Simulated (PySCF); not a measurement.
# C11H9N (SMILES c1ccc(-c2ccccn2)cc1): what the fields show

The calculation's input:

```
{"job": {"xc": "wB97X-D", "basis": "pcSseg-1", "solvent": "chloroform", "kind": "nmr", "pop": true}, "charge": 0, "multiplicity": 1}
C     -3.386354     0.638705    -0.040661
C     -2.949719    -0.613178     0.361801
C     -1.597568    -0.879722     0.452074
C     -0.658988     0.105211     0.147560
C      0.771934    -0.209662     0.263584
C      1.733447     0.770698     0.521060
C      3.061636     0.397394     0.617361
C      3.398302    -0.937818     0.457478
C      2.371373    -1.839713     0.221660
N      1.103666    -1.493251     0.129640
C     -1.107443     1.356852    -0.268188
C     -2.461936     1.618845    -0.360856
H     -4.443543     0.848938    -0.110127
H     -3.667867    -1.382777     0.604533
H     -1.242072    -1.850468     0.760480
H      1.443700     1.800138     0.664002
H      3.824035     1.136979     0.818605
H      4.422814    -1.269502     0.521407
H      2.572703    -2.896776     0.099635
H     -0.398534     2.123752    -0.543876
H     -2.798509     2.592298    -0.687388
```

Launched as:

```sh
OMP_NUM_THREADS=1 python ens_run.py task.json out
```

Geometry: GFN2-xTB.

All numbers below come from PySCF 2.14.0, wB97X-D/pcSseg-1, SCF density, in a chloroform solvent model, non-relativistic.

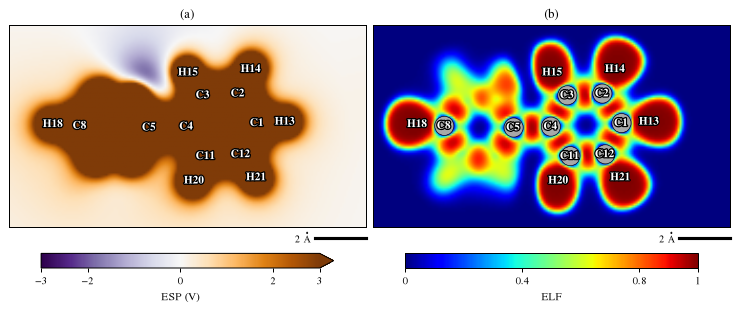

Figure 1. (a) electrostatic potential; (b) ELF on the plane of atoms C11, C12 and H21. Grey discs cover the atomic cores in the ELF map.

Question: What do the fields say about this system?

Answer: The plane passes through C and H nuclei.
C–C (1.38 Å): the ELF peaks at about 0.95 between the atoms (localised, covalent bonding).
C–H (1.08 Å): the ELF climbs to about 1 towards the hydrogen, as it does in any bond to H: an ordinary covalent bond to hydrogen.
C–C (1.47 Å): the ELF peaks at about 0.95 between the atoms; a shared electron pair.
The ELF also peaks beside N10, away from the bonds: lone-pair regions.
In this plane, outside the dense part of the molecule, the potential is most negative (−1.8 V) near N10, which lies off the plane.

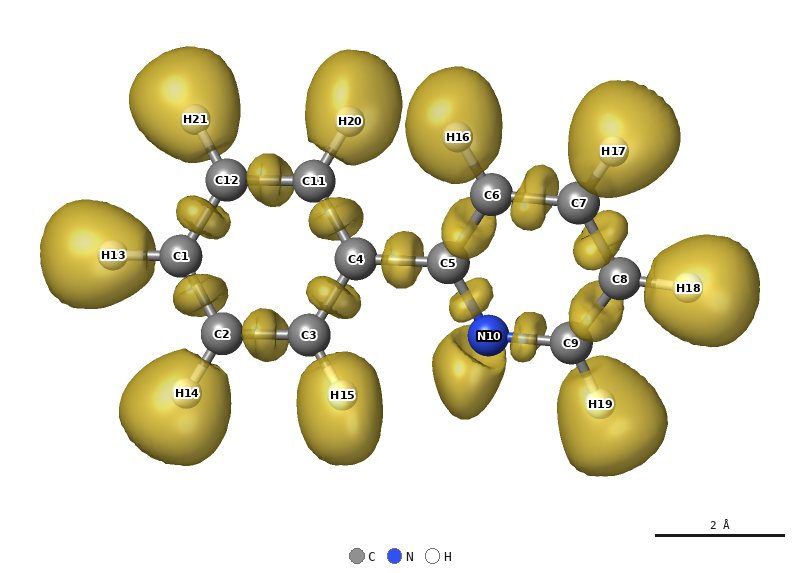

Figure 2. Isosurface of the electron localisation function at 0.8 (yellow), seen at a tilt. Core shells and regions of very low density are left out.

Question: Describe the localisation domains.

Answer: The ELF exceeds this value in eleven regions between bonded C–C atoms (shared pairs), two regions between bonded C–N atoms (shared pairs), nine regions around hydrogen nuclei and one lobe on N, pointing away from the bonds (lone pairs).


C–N (1.32 Å): the ELF peaks at about 0.90 between the atoms: localised, covalent bonding.

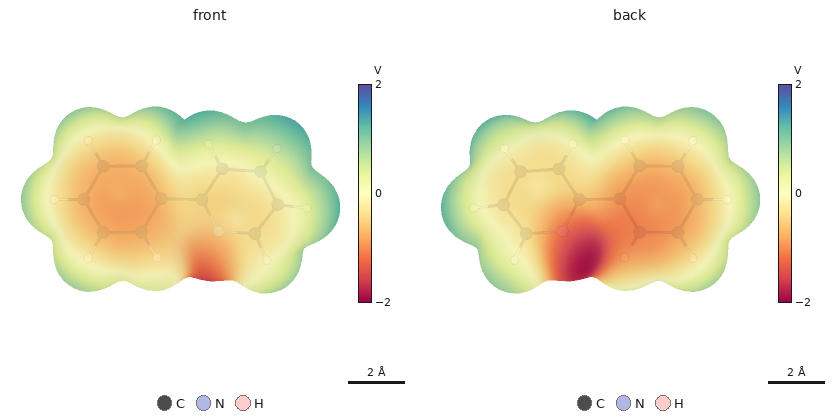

Figure 3. The electrostatic potential painted on the density surface at 0.002 e/bohr³, seen from the front and from behind; the colour scale runs from red (negative) to blue (positive).

Question: Where is the surface potential most negative and most positive?

Answer: The most negative region (about −1.9 V) lies over N10, the most positive (about +1.3 V) over H16 and H17. N10 is a likely acceptor of a hydrogen bond.

Question: How polar is the molecule by this calculation?

Answer: Its dipole moment is 2.46 D.

The wB97X-D/pcSseg-1 NMR shielding run behind this (21 atoms in its input) needed 93 s of wall time on one thread of Arm Neoverse V1, with a peak memory of 1.4 GiB. The host was shared with other jobs, which can slow a run.
